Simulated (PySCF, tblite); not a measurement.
**C₄H₅BrGeO: geometry, infrared bands and NMR shifts**

What infrared bands and NMR shifts should C₄H₅BrGeO (`O=[C]1CC=[C](Br)[GeH2]1`) show?

Computed with tblite 0.8.0 and PySCF 2.14.0, with density-fitted response routines of our own, on a single molecule in the gas phase. Atoms are numbered from 0 throughout.

### Step 1. The starting structure

12 atoms, charge 0, multiplicity 1; geometry from: force field or distance geometry start.

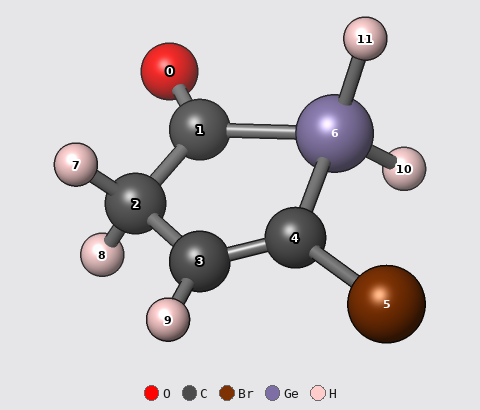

As it starts; oxygen red, carbon dark grey, bromine brown, germanium purple, hydrogen pink, atoms numbered; sticks join atoms by distance.

### Step 2. Relaxing the molecule with GFN2-xTB

Job settings and geometry (Å):

```
{"job": {"kind": "relax", "xc": "GFN2-xTB", "basis": "xTB"}, "charge": 0, "multiplicity": 1}
O     -1.568400     1.925700     0.479700
C     -0.840800     0.992200     0.238300
C     -1.322400    -0.415500     0.062400
C     -0.129400    -1.277600    -0.215900
C      1.074700    -0.706900    -0.219700
Br     2.687300    -1.670700    -0.552300
Ge     1.046500     1.171200     0.090100
H     -1.844000    -0.753200     0.982000
H     -2.020500    -0.458200    -0.805400
H     -0.245400    -2.352200    -0.372900
H      1.455100     1.992700    -1.152200
H      1.708500     1.551800     1.440000
```

Launch:

```
$ OMP_NUM_THREADS=1 python probes_run.py task.json out
```

One launch serves the whole session: the jobs run in the order shown.

Standard output:

```text
step      E/eV     max force
  0    -574.47971    1.990
  1    -574.58217    1.664
  2    -574.62919    1.262
  3    -574.65716    0.535
  4    -574.68814    0.757
  5    -574.71003    0.613
  6    -574.72307    0.391
  7    -574.73262    0.327
  8    -574.74127    0.338
  9    -574.74751    0.241
 10    -574.75235    0.204
 11    -574.75542    0.167
 12    -574.75728    0.127
 13    -574.75859    0.095
 14    -574.75967    0.073
 15    -574.76034    0.084
 16    -574.76064    0.051
 17    -574.76080    0.035
 18    -574.76095    0.035
 19    -574.76110    0.041
 20    -574.76118    0.027
 21    -574.76123    0.018
 22    -574.76127    0.017
 23    -574.76131    0.026
 24    -574.76134    0.024
 25    -574.76138    0.018
 26    -574.76141    0.019
 27    -574.76144    0.017
 28    -574.76146    0.014
 29    -574.76147    0.007
```

The steps of the relaxation:

```tsv
step	energy from step 0 (eV)	largest force (eV/Å)
0	0.0000	1.9905
1	-0.1025	1.6645
2	-0.1495	1.2617
3	-0.1775	0.5348
4	-0.2084	0.7569
5	-0.2303	0.6125
6	-0.2434	0.3907
7	-0.2529	0.3269
8	-0.2616	0.3379
9	-0.2678	0.2406
10	-0.2726	0.2043
11	-0.2757	0.1669
12	-0.2776	0.1267
13	-0.2789	0.0954
14	-0.2800	0.0726
15	-0.2806	0.0841
16	-0.2809	0.0507
17	-0.2811	0.0355
18	-0.2812	0.0347
19	-0.2814	0.0411
20	-0.2815	0.0266
21	-0.2815	0.0183
22	-0.2816	0.0170
23	-0.2816	0.0262
24	-0.2816	0.0242
25	-0.2817	0.0184
26	-0.2817	0.0194
27	-0.2817	0.0169
28	-0.2818	0.0137
29	-0.2818	0.0071
```

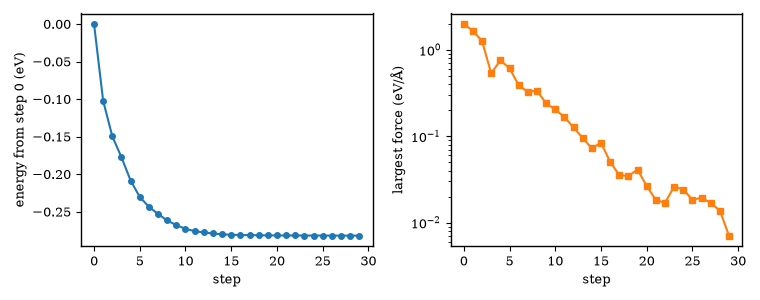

Energy and force, step by step.

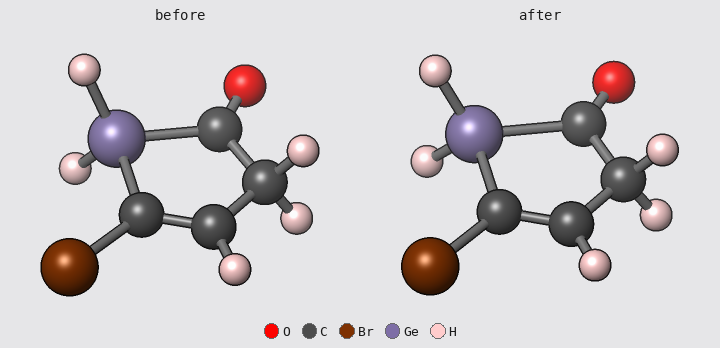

Before and after, at one scale.

Close pairs (by a distance rule), those that changed most:

```tsv
bond	before (Å)	after (Å)	change (Å)
C1–Ge6	1.902	2.022	+0.120
Ge6–H11	1.551	1.501	-0.050
C4–Ge6	1.904	1.953	+0.049
Ge6–H10	1.544	1.501	-0.044
C2–H8	1.115	1.095	-0.020
C1–C2	1.498	1.514	+0.016
C2–H7	1.110	1.095	-0.015
O0–C1	1.208	1.198	-0.010
```

The next job starts from the end point, and lists it.

### Step 3. Harmonic vibrations with GFN2-xTB

Job settings and geometry (Å):

```
{"job": {"kind": "ir", "xc": "GFN2-xTB", "basis": "xTB"}, "charge": 0, "multiplicity": 1}
O     -1.747056     1.894240     0.487312
C     -0.946941     1.031402     0.264282
C     -1.312267    -0.422967     0.056249
C     -0.107724    -1.274423    -0.207033
C      1.095882    -0.712116    -0.230903
Br     2.668959    -1.728742    -0.558657
Ge     1.060117     1.212114     0.098366
H     -1.848723    -0.777606     0.942202
H     -2.020538    -0.489346    -0.775843
H     -0.273232    -2.331521    -0.369738
H      1.600283     2.001009    -1.058186
H      1.832438     1.597269     1.325920
```

Standard output:

```text
mode    cm-1     km/mol
  1      26.4      9.36
  2     138.2      1.99
  3     193.1      0.91
  4     233.5      7.46
  5     256.0      0.05
  6     280.3      9.74
  7     326.2      1.39
  8     412.3     12.97
  9     483.6     32.78
 10     525.1    194.74
 11     532.4     27.22
 12     556.6      7.28
 13     621.8     20.70
 14     784.8     17.56
 15     798.2    115.37
 16     848.2     58.16
 17     869.8      4.57
 18     989.8     56.96
 19    1047.5     10.46
 20    1088.4      0.00
 21    1242.8      0.76
 22    1272.1      0.38
 23    1397.6     25.05
 24    1627.8     13.25
 25    1768.0    309.71
 26    1968.0    133.86
 27    2027.5    340.17
 28    2928.1      3.13
 29    2953.6      4.52
 30    3052.5     29.51
```

The strongest bands and the atoms that carry them (share of the mass-weighted mode):

```tsv
cm⁻¹	km/mol	atoms
484	32.8	C1 38 %, H10 13 %, H11 13 %
525	194.7	H10 36 %, H11 36 %
798	115.4	H11 30 %, H10 30 %, C4 25 %
848	58.2	C4 44 %, H10 19 %, H11 19 %
990	57.0	C2 35 %, C1 33 %, C4 10 %
1768	309.7	C1 59 %, O0 40 %
1968	133.9	H10 49 %, H11 49 %
2028	340.2	H11 49 %, H10 49 %
```

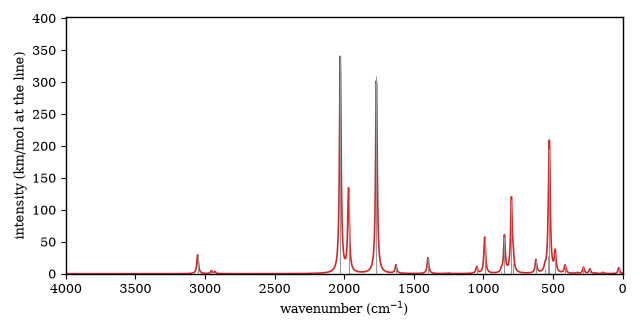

The infrared spectrum from these modes, unscaled. Lines are broadened to a width of 14 cm⁻¹ (Lorentzian).

### Step 4. NMR shieldings: PBE0/pcSseg-1

The job, as its differences from that of step 3:

```diff
@@ -1,2 +1,2 @@
-{"job": {"kind": "ir", "xc": "GFN2-xTB", "basis": "xTB"}, "charge": 0, "multiplicity": 1}
+{"job": {"kind": "nmr", "xc": "PBE0", "basis": "pcSseg-1"}, "charge": 0, "multiplicity": 1}
 O     -1.747056     1.894240     0.487312
```

Method: GIAO PBE0/pcSseg-1 NMR shielding, non-relativistic, gas phase.

Standard output:

```text
coarse grid: 53008 points
cycle   1  E = -4880.2694965184  dE = -7.899e-01  |g| = 1.307e+00  |ddm| = 3.694e+00
cycle   2  E = -4879.7494463895  dE =  5.201e-01  |g| = 1.974e+00  |ddm| = 2.359e+00
cycle   3  E = -4880.3757503258  dE = -6.263e-01  |g| = 5.485e-01  |ddm| = 2.107e+00
cycle   4  E = -4880.4284392218  dE = -5.269e-02  |g| = 1.327e-01  |ddm| = 4.374e-01
cycle   5  E = -4880.4305392463  dE = -2.100e-03  |g| = 4.088e-02  |ddm| = 1.412e-01
cycle   6  E = -4880.4309174938  dE = -3.782e-04  |g| = 1.289e-02  |ddm| = 5.923e-02
cycle   7  E = -4880.4309583935  dE = -4.090e-05  |g| = 3.788e-03  |ddm| = 1.481e-02
cycle   8  E = -4880.4309607465  dE = -2.353e-06  |g| = 1.045e-03  |ddm| = 3.071e-03
final grid: 109016 points
cycle   9  E = -4880.4309350502  dE =  5.555e-07  |g| = 2.003e-03  |ddm| = 3.093e-03
cycle  10  E = -4880.4309325258  dE =  2.524e-06  |g| = 4.050e-03  |ddm| = 4.757e-03
cycle  11  E = -4880.4309358688  dE = -3.343e-06  |g| = 2.185e-04  |ddm| = 3.155e-03
cycle  12  E = -4880.4309358790  dE = -1.019e-08  |g| = 5.365e-05  |ddm| = 1.987e-04
cycle  13  E = -4880.4309358796  dE = -5.921e-10  |g| = 7.062e-06  |ddm| = 4.513e-05
converged SCF energy = -4880.4309358796

GIAO shielding tensors (ppm)
atom      isotropic    diamagn.    paramagn.     s11        s22        s33       span
  0 O     -508.338     397.480    -905.818  -1390.439   -478.881    344.306   1734.746
  1 C      -54.487     250.457    -304.945   -131.560    -95.339     63.438    194.998
  2 C      131.319     251.627    -120.308    119.548    121.583    152.827     33.279
  3 C       33.984     252.395    -218.411    -85.377     59.104    128.226    213.603
  4 C       39.685     256.395    -216.710    -59.567     61.061    117.560    177.127
  5 Br    2007.135    3121.330   -1114.196   1402.684   1776.099   2842.620   1439.936
  6 Ge    1559.627    2753.057   -1193.429   1422.851   1564.512   1691.519    268.668
  7 H       28.504      28.921      -0.417     24.951     27.485     33.076      8.126
  8 H       28.504      28.919      -0.415     24.947     27.491     33.075      8.128
  9 H       24.502      30.259      -5.757     21.639     21.944     29.924      8.285
 10 H       27.324      27.558      -0.234     20.937     22.615     38.419     17.483
 11 H       27.323      27.559      -0.236     20.939     22.611     38.419     17.481
```

It took 73 s on 1 thread of Arm Neoverse N1, shared host; peak memory 0.83 GiB.

The references, computed at this level on geometries of the same kind, shield at (ppm): 1H TMS 31.72, 13C TMS 186.9, 17O H2O 336.1, 73Ge GeMe4 1331, 79Br HBr 2622. Their shielding less the atom's gives the shift. The references are single molecules in the gas phase, so shifts against H2O, NH3, PH3, H3PO4 or CFCl3 are not on the usual liquid scales and can be off by tens of ppm. Atoms listed in one row are averaged.

```tsv
atoms	environment	σ (ppm)	δ (ppm)
C1	carbonyl carbon	-54.5	241.4
C3	alkene CH	34.0	152.9
C4	fully substituted alkene carbon	39.7	147.2
C2	sp3 CH2 α to a carbonyl	131.3	55.6
H9	hydrogen on an alkene CH	24.50	7.21
H10, H11	hydrogen on a germanium bonded to 2 C, in a 5-membered ring	27.32	4.39
H7, H8	hydrogen on an sp3 CH2 α to a carbonyl	28.50	3.21
O0	carbonyl oxygen	-508.3	844.4
Br5	bromine bonded to C	2007	615
Ge6	germanium bonded to 2 C, 2 H, in a 5-membered ring	1560	-229
```

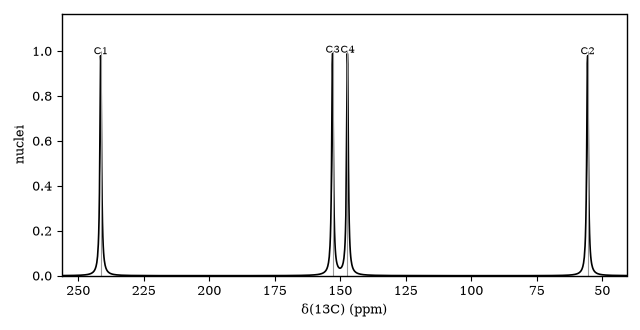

13C lines at the computed shifts, without couplings. Lines are broadened to a width of 0.74 ppm (Lorentzian).

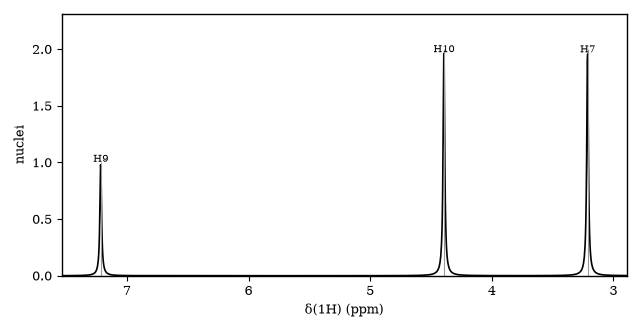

1H lines at the computed shifts, without couplings. Lines are broadened to a width of 0.02 ppm (Lorentzian).

Charges from the same density, by scheme (e):

```tsv
atoms	Mulliken	IAO	Hirshfeld	ESP fit
O0	-0.32	-0.36	-0.22	-0.45
C1	-0.02	0.20	0.10	0.45
C2	-0.16	-0.32	-0.08	-0.14
C3	-0.03	-0.14	-0.05	0.02
C4	-0.46	-0.32	-0.11	-0.36
Br5	-0.10	0.01	-0.04	-0.02
Ge6	0.62	0.55	0.32	0.26
```

IAO charges:

```tsv
atom	value (e)
O0	-0.36
C1	0.20
C2	-0.32
C3	-0.14
C4	-0.32
Br5	0.01
Ge6	0.55
H7	0.18
H8	0.18
H9	0.16
H10	-0.07
H11	-0.07
```

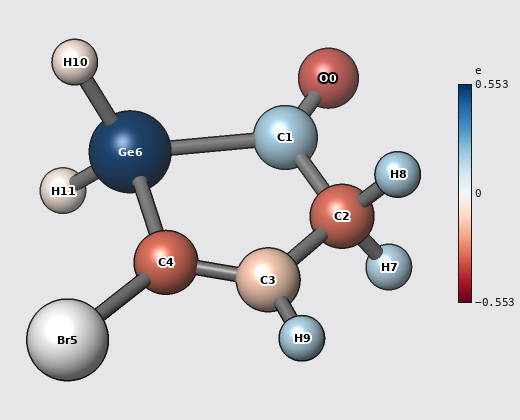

IAO charges, as colours on the atoms.

Mayer bond orders: O0–C1 1.99, C1–C2 0.92, C2–C3 1.04, C3–C4 1.76, C4–Br5 1.03, C4–Ge6 0.76, Ge6–C1 0.80.

Ring of atoms C1, C2, C3, C4, Ge6: NICS(0) 3.9, NICS(1) -0.7, NICS(1)zz 1.1 ppm (means of both faces).

Orbitals, density, ELF and potential are computed afterwards from the orbital file.

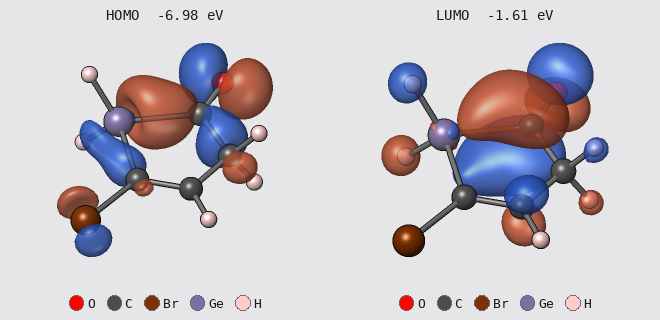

PBE0/pcSseg-1 orbitals near the gap, drawn at the value that encloses 70 % of each; the two colours are the two signs.

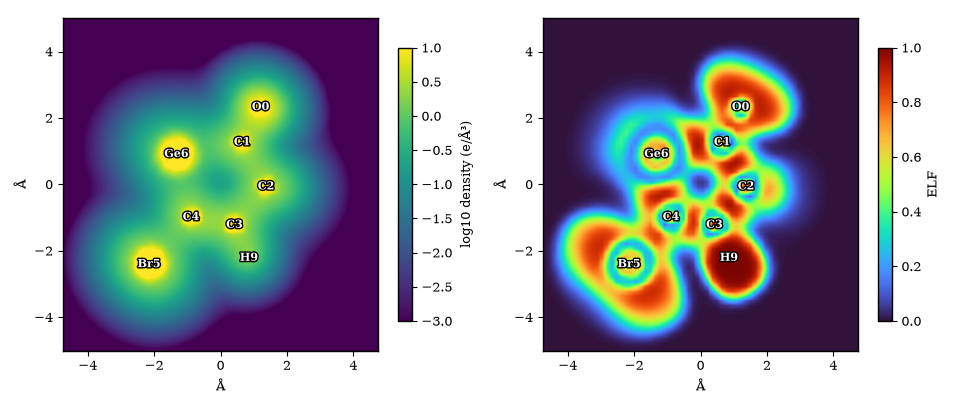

Density (left) and ELF (right) in a plane through or near 8 of the atoms.

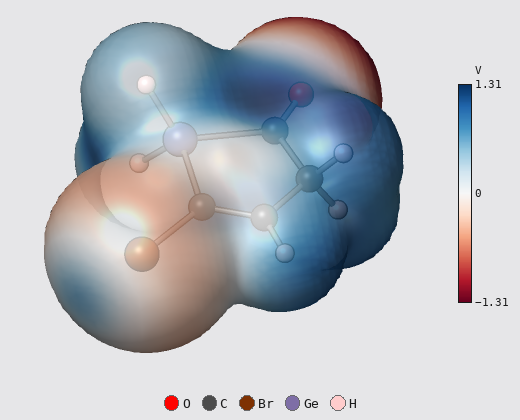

Electrostatic potential on the surface of density 0.002 e/bohr³; red is low, blue high. It runs from -1.31 V near O0 to 1.28 V near Ge6.

### Step 5. Results

| quantity | value |
| --- | --- |
| strongest single infrared mode (GFN2-xTB) | 2028 cm⁻¹, 340 km/mol |
| zero-point energy (GFN2-xTB) | 44.7 kcal/mol |
| 13C shifts against TMS (PBE0/pcSseg-1) | 241.4, 152.9, 147.2, 55.6 ppm |
| 1H shifts against TMS (PBE0/pcSseg-1, means over atoms taken as alike) | 7.21, 4.39, 3.21 ppm |
| 17O shifts against H2O (PBE0/pcSseg-1) | 844.4 ppm |
| 79Br shifts against HBr (PBE0/pcSseg-1) | 615 ppm |
| 73Ge shifts against GeMe4 (PBE0/pcSseg-1) | -229 ppm |
| surface potential, least and greatest | -1.31 V and 1.28 V |

The optimisation took 29 steps and gained 0.282 eV; among the close pairs (by a distance rule), C1–Ge6 changed most, from 1.902 to 2.022 Å. All 30 modes are real, so the xTB geometry is a minimum. The strongest single mode, at 2028 cm⁻¹, moves mainly H11 and H10. Unscaled tight-binding wavenumbers are off by several per cent, some by more. Its intensities can rank the bands wrongly. C4 stands next to heavy halogen, whose spin-orbit shielding this run leaves out, so the computed shift lies too far downfield, most of all for carbon beside Br or I. H9 (hydrogen on an alkene CH) lies farthest downfield among hydrogen, at 7.21 ppm; olefinic region. At PBE0/pcSseg-1: The widest tensor belongs to O0: span 1735 ppm, with a paramagnetic part of -906 ppm. At PBE0/pcSseg-1, counted by nearest atom on the grid, the HOMO lies on O0 43 %; C1 14 %, the LUMO on C1 41 %; O0 27 %. Spin-orbit coupling is left out, which matters for shieldings and couplings at and beside the heavy atoms.
